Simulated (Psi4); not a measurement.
# C4H5N (pyrrole): CCSD(T)/def2-SVP

Aim: the energy change on altering one bond length of C4H5N (pyrrole) at CCSD(T)/def2-SVP, from 2 runs. 

The calculation is run with Psi4 1.11.

## (1) The structure to begin with

C4H5N: 10 atoms, total charge 0, spin state singlet. As SMILES, `c1cc[nH]c1`. Geometry: relaxed at PBE0-D4/def2-TZVP.

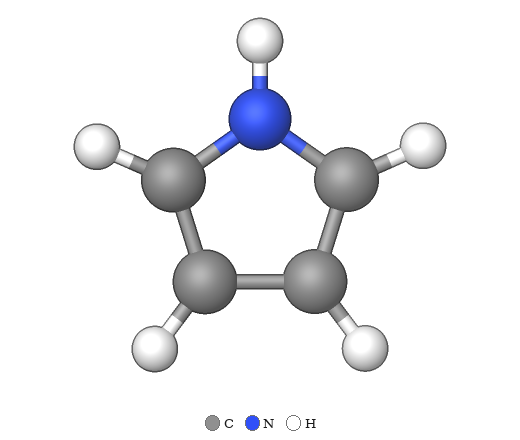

The structure, seen from a chosen angle (carbon grey, nitrogen blue, hydrogen white).

## (2) The energy at CCSD(T)/def2-SVP

Input file job.in:

```
memory 1600 MB

molecule system {
  0 1
  C      0.384600     0.594100    -0.956400
  C      0.750200    -0.724400    -0.589800
  C      0.090300    -1.022300     0.574600
  N     -0.655400     0.066100     0.918400
  C     -0.486100     1.056300    -0.003400
  H      0.721300     1.143400    -1.821400
  H      1.421500    -1.381800    -1.119400
  H      0.092400    -1.914300     1.179700
  H     -1.241900     0.129000     1.729700
  H     -0.993800     2.002600     0.090700
  symmetry c1
  no_reorient
  no_com
}

set globals {
  puream          true
  e_convergence   1e-09
  d_convergence   1e-08
  scf_type        pk
  num_frozen_docc 5
}

e_tot, wfn = energy("ccsd(t)/def2-SVP", return_wfn=True)
```

Command:

```bash
$ psi4 -i job.in -o job.out -n 1
```

job.out:

```text
[...]
  Running in c1 symmetry.
[...]
  Nuclear repulsion =  161.734864063550646
[...]
  Multiplicity = 1
[...]
  Nalpha       = 18
  Nbeta        = 18
[...]
    Number of basis functions: 95
[...]
   @RHF iter   1:  -208.55203825548773   -7.45146e-02   4.32217e-03 DIIS/ADIIS
[...]
   @RHF iter  12:  -208.66017456982530   -2.50111e-12   2.57536e-09 DIIS
[...]
    Orbital Energies [Eh]
    ---------------------
    Doubly Occupied:
       1A    -15.603575     2A    -11.250417     3A    -11.250374
       4A    -11.206400     5A    -11.205433     6A     -1.283056
       7A     -1.031030     8A     -0.966801     9A     -0.786953
      10A     -0.762348    11A     -0.733017    12A     -0.593057
      13A     -0.583076    14A     -0.569913    15A     -0.545796
      16A     -0.527730    17A     -0.345960    18A     -0.297355
[...]
  @RHF Final Energy:  -208.66017456982530
   => Energetics <=
    Nuclear Repulsion Energy =            161.7348640635506456
    One-Electron Energy =                -601.7054929172998072
    Two-Electron Energy =                 231.3104542839238889
    Total Energy =                       -208.6601745698253012
[...]
 Multipole Moments:
 ------------------------------------------------------------------------------------
     Multipole            Electronic (a.u.)      Nuclear  (a.u.)        Total (a.u.)
 ------------------------------------------------------------------------------------
 L = 1.  Multiply by 2.5417464519 to convert [e a0] to [Debye]
 Dipole X            :         -0.1728003           -0.2915847           -0.4643850
 Dipole Y            :          0.3071899           -0.2573807            0.0498092
 Dipole Z            :         -0.5635498            1.2058342            0.6422845
 Magnitude           :                                                    0.7941434
[...]
      * MP2 total energy                      = -209.353078771843258
[...]
      * CCSD total energy                     = -209.383820030626168
[...]
      * CCSD(T) total energy                  = -209.412861326783371
[...]
```

It took 58 s on 1 thread of Intel Xeon Platinum 8488C (Sapphire Rapids), shared host; peak memory 0.7 GiB.

## (3) The distorted shape at the same level

Input file calc.py:

```python
import psi4

psi4.set_memory(1600000000)
psi4.set_num_threads(1)
psi4.set_output_file('output.dat', False)

molecule = psi4.geometry("""
0 1
C
C 1 1.41651
C 2 1.371145 1 107.32524
N 3 1.363408 2 107.69373 1 0.00446
C 4 1.363405 3 109.96059 2 -0.00479
H 1 2.3729 5 125.73118 4 179.99894
H 2 1.078561 3 125.74005 4 -179.99338
H 3 1.077875 4 121.34147 5 -179.99619
H 4 1.003068 5 125.02304 1 -179.99835
H 5 1.078006 4 121.33482 9 -0.00113
units angstrom
symmetry c1
no_reorient
no_com
""")

psi4.set_options({
    'reference': 'rhf',
    'puream': True,
    'e_convergence': 1e-09,
    'd_convergence': 1e-08,
    'scf_type': 'pk',
    'num_frozen_docc': 5,
})

e, wfn = psi4.energy("ccsd(t)/def2-SVP", molecule=molecule, return_wfn=True)
print(f'total energy {e:.8f} hartree = {e * 27.211386:.5f} eV')
for k, v in sorted(psi4.core.scalar_variables().items()):
    print(f'{k:45s} {v:18.10f}')
```

Command:

```bash
$ python calc.py
```

output.dat:

```text
[...]
  Running in c1 symmetry.
[...]
  Nuclear repulsion =  158.383355737247399
[...]
  Multiplicity = 1
[...]
  Nalpha       = 18
  Nbeta        = 18
[...]
    Number of basis functions: 95
[...]
   @RHF iter   1:  -208.23647398354677   -1.34003e-01   5.09729e-03 ADIIS/DIIS
[...]
   @RHF iter  14:  -208.43359379359612   -5.37170e-12   5.55728e-09 DIIS
[...]
    Orbital Energies [Eh]
    ---------------------
    Doubly Occupied:
       1A    -15.624758     2A    -11.293299     3A    -11.277221
       4A    -11.271383     5A    -11.232343     6A     -1.305584
       7A     -1.049034     8A     -0.985301     9A     -0.800615
      10A     -0.759163    11A     -0.740420    12A     -0.602763
      13A     -0.594787    14A     -0.591558    15A     -0.559027
      16A     -0.370048    17A     -0.345381    18A     -0.318402
[...]
  @RHF Final Energy:  -208.43359379359612
   => Energetics <=
    Nuclear Repulsion Energy =            158.3833557372473990
    One-Electron Energy =                -594.1917266085420124
    Two-Electron Energy =                 227.3747770776985249
    Total Energy =                       -208.4335937935961169
[...]
 Multipole Moments:
 ------------------------------------------------------------------------------------
     Multipole            Electronic (a.u.)      Nuclear  (a.u.)        Total (a.u.)
 ------------------------------------------------------------------------------------
 L = 1.  Multiply by 2.5417464519 to convert [e a0] to [Debye]
 Dipole X            :         -0.0000175            0.0001442            0.0001266
 Dipole Y            :         -2.3292487            0.9367387           -1.3925101
 Dipole Z            :          1.1296316           -0.6746609            0.4549707
 Magnitude           :                                                    1.4649514
[...]
      * MP2 total energy                      = -209.157866653546364
[...]
      * CCSD total energy                     = -209.204718236376408
[...]
      * CCSD(T) total energy                  = -209.244525059270984
```

On the terminal:

```text
total energy -209.24452506 hartree = -5693.83354 eV
(T) CORRECTION ENERGY                              -0.0398068229
CC D1 DIAGNOSTIC                                    0.0881520874
CC D2 DIAGNOSTIC                                    0.4209626811
CC NEW D1 DIAGNOSTIC                                0.0881520874
CC T1 DIAGNOSTIC                                    0.0203566947
CCSD CORRELATION ENERGY                            -0.7711244428
CCSD DOUBLES ENERGY                                -0.7711244428
CCSD ITERATIONS                                    19.0000000000
CCSD OPPOSITE-SPIN CORRELATION ENERGY              -0.6126455227
CCSD SAME-SPIN CORRELATION ENERGY                  -0.1584789200
CCSD SINGLES ENERGY                                 0.0000000000
CCSD TOTAL ENERGY                                -209.2047182364
CCSD(T) CORRELATION ENERGY                         -0.8109312657
CCSD(T) TOTAL ENERGY                             -209.2445250593
CURRENT CORRELATION ENERGY                         -0.8109312657
CURRENT ENERGY                                   -209.2445250593
CURRENT REFERENCE ENERGY                         -208.4335937936
DD SOLVATION ENERGY                                 0.0000000000
HF KINETIC ENERGY                                 207.1121782800
HF POTENTIAL ENERGY                              -415.5457720735
HF TOTAL ENERGY                                  -208.4335937936
HF VIRIAL RATIO                                     2.0063801922
MP2 CORRELATION ENERGY                             -0.7242728599
MP2 DOUBLES ENERGY                                 -0.7242728599
MP2 OPPOSITE-SPIN CORRELATION ENERGY               -0.5412123360
MP2 SAME-SPIN CORRELATION ENERGY                   -0.1830605239
MP2 SINGLES ENERGY                                 -0.0000000000
MP2 TOTAL ENERGY                                 -209.1578666535
NUCLEAR REPULSION ENERGY                          158.3833557372
ONE-ELECTRON ENERGY                              -594.1917266085
PCM POLARIZATION ENERGY                             0.0000000000
PE ENERGY                                           0.0000000000
SCF ITERATION ENERGY                             -208.4335937936
SCF ITERATIONS                                     14.0000000000
SCF TOTAL ENERGY                                 -208.4335937936
TWO-ELECTRON ENERGY                               227.3747770777
```

It took 65 s on 1 thread of Intel Xeon Platinum 8488C (Sapphire Rapids), shared host; peak memory 0.71 GiB.

## (4) Outcome

At CCSD(T)/def2-SVP, 5 core orbitals frozen:

```
                                                         quantity          value
                                        first shape: total energy  -209.41286 Eh
                 first shape: HOMO energy (Hartree–Fock orbitals)       -8.09 eV
                 first shape: LUMO energy (Hartree–Fock orbitals)        4.79 eV
               first shape: HOMO–LUMO gap (Hartree–Fock orbitals)       12.88 eV
         first shape: correlation energy (5 core orbitals frozen)     -752.7 mEh
                                      first shape: (T) correction     -29.04 mEh
                                       first shape: T1 diagnostic          0.011
                                    distorted shape: total energy  -209.24453 Eh
             distorted shape: HOMO energy (Hartree–Fock orbitals)       -8.66 eV
             distorted shape: LUMO energy (Hartree–Fock orbitals)        0.43 eV
           distorted shape: HOMO–LUMO gap (Hartree–Fock orbitals)        9.10 eV
     distorted shape: correlation energy (5 core orbitals frozen)     -810.9 mEh
                                  distorted shape: (T) correction     -39.81 mEh
                                   distorted shape: T1 diagnostic          0.020
energy change with the C1–H6 bond stretched from 1.079 to 2.373 Å       4.581 eV
```

**Reading.** One bond (distorted shape) is far stretched, which a spin-restricted single reference describes badly; perturbation theory on it can break down and give far too much correlation. With the C1–H6 bond stretched from 1.079 to 2.373 Å the energy rises by 4.58 eV (106 kcal/mol). The first shape isn't relaxed at this level, so the change isn't measured from a minimum. A restricted reference can't describe the breaking bond well at this length. The triples (first shape) make up 3.9 % of the correlation energy. The T1 diagnostic (distorted shape) of 0.020 is above the customary mark for such species, so a single reference may not serve. The triples (distorted shape) make up 4.9 % of the correlation energy.
